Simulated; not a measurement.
**What do other settings change for twisted Ti3C2O2 MXene bilayer, 38.21° (98 atoms)?**

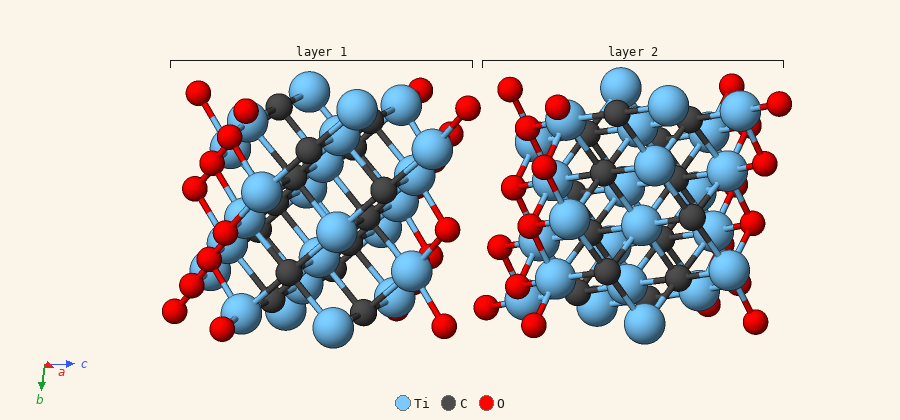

The cell (titanium blue, carbon dark grey, oxygen red). Bonds to atoms that aren't drawn are left out. Some periodic images of atoms are drawn too.

The cell holds 98 atoms: 42 Ti, 28 C and 28 O. Cell: a = 8.043 Å, b = 8.043 Å, c = 30.600 Å, α = 90.0°, β = 90.0°, γ = 120.0°. It derives from Ti3C2O2 (Ti3C2O2 MXene). Ti3C2O2 MXene (a = 3.04 Å) under Ti3C2O2 MXene (a = 3.04 Å), bilayer, commensurate cell of 7 unit cells a layer, twist 38.21 deg; facing planes 2.8 Å apart; 14 Å of vacuum; layers as built, displaced by a Gaussian of 0.01 Å. Regions: layer 1, 49 atoms (21 Ti, 14 C and 14 O); layer 2, 49 atoms (21 Ti, 14 C and 14 O). Vacuum lies along c.

Geometry: as built.

Reference run: Kohn-Sham DFT, PBE+D3(BJ), PAW (set soft_2), plane waves, cutoff 420 eV, k-mesh 2×2×1, gaussian smearing of 0.025 eV.

| Item | Value |
| --- | --- |
| r.m.s. force component | 0.2412 eV/Å |
| spacing of highest filled and lowest empty level | 0.0307 eV |
| SCF cycles | 14 |
| time | 44 s on 8 threads of AMD EPYC 9R45 (Zen 5), shared host |

Variants, in no order:
A. functional RPBE+D3(BJ)
B. functional revPBE+D3(BJ)
C. isolated slab (cell lengthened by the program)
D. rPW86 exchange with PBE correlation+rVV10
E. cutoff 600 eV

Q: Order the variants from the smallest to the largest r.m.s. change of the forces.

C, E, B, D, A.

| variant | Δ force, r.m.s. (meV/Å) | share of r.m.s. force (%) |
| --- | --- | --- |
| C. isolated slab (cell lengthened by the program) | 0.348 | 0.144 |
| E. cutoff 600 eV | 0.825 | 0.342 |
| B. functional revPBE+D3(BJ) | 60.0 | 24.9 |
| D. rPW86 exchange with PBE correlation+rVV10 | 103 | 42.7 |
| A. functional RPBE+D3(BJ) | 426 | 177 |

The main run has no spin polarisation, so moments on Ti can't form in it, and no Hubbard term.

[Hosts, paths, dates, database ids (printed as entryN), source tags and the programs' standing remarks are cut or masked in the printed files.]
